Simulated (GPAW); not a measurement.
# How bonding lowers the inner potential of Sc₂C

Sc₂C in the trigonal space group P3̄m1; a = 3.327 Å and c = 5.663 Å. An unrelaxed 11.3 Å thick slab with its faces normal to [001] was run with PBE in GPAW. The curves are averages over planes parallel to the faces: above, the electron density less that of free spherical atoms; below, what this does to the electrostatic potential. Grey lines mark the atomic planes; the vacuum lies on both sides.

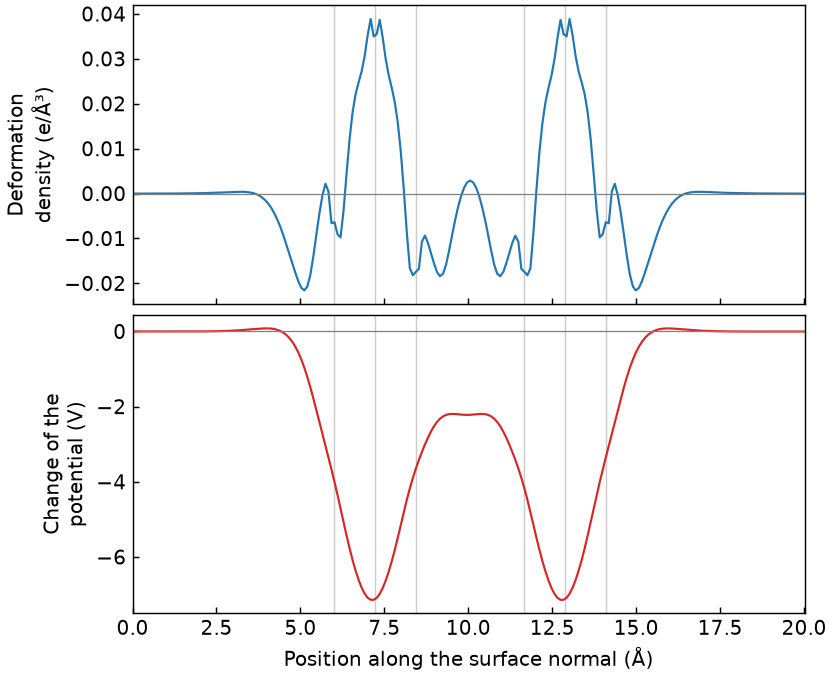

Averaged over the slab the potential changes by −3.59 V. Superposed free atoms alone have a mean inner potential of 17.85 V, so the slab comes to 14.26 V. Free atoms have wide outer clouds; in the solid these are drawn in, which lowers the mean potential. Whether Sc₂C takes this structure at room conditions isn't tested here.

Values given without a source come from calculations.

Run times and hardware (GPAW, PBE, Sc2C, cutoff 550 eV), all on 4 MPI ranks of Arm Neoverse V1, shared host:

| run | atoms | k-mesh | wall time |
| --- | --- | --- | --- |
| SCF and density | 3 | 8×8×4 | 11 s |
| slab of the crystal | – | 5×3×1 | 2.2 min |
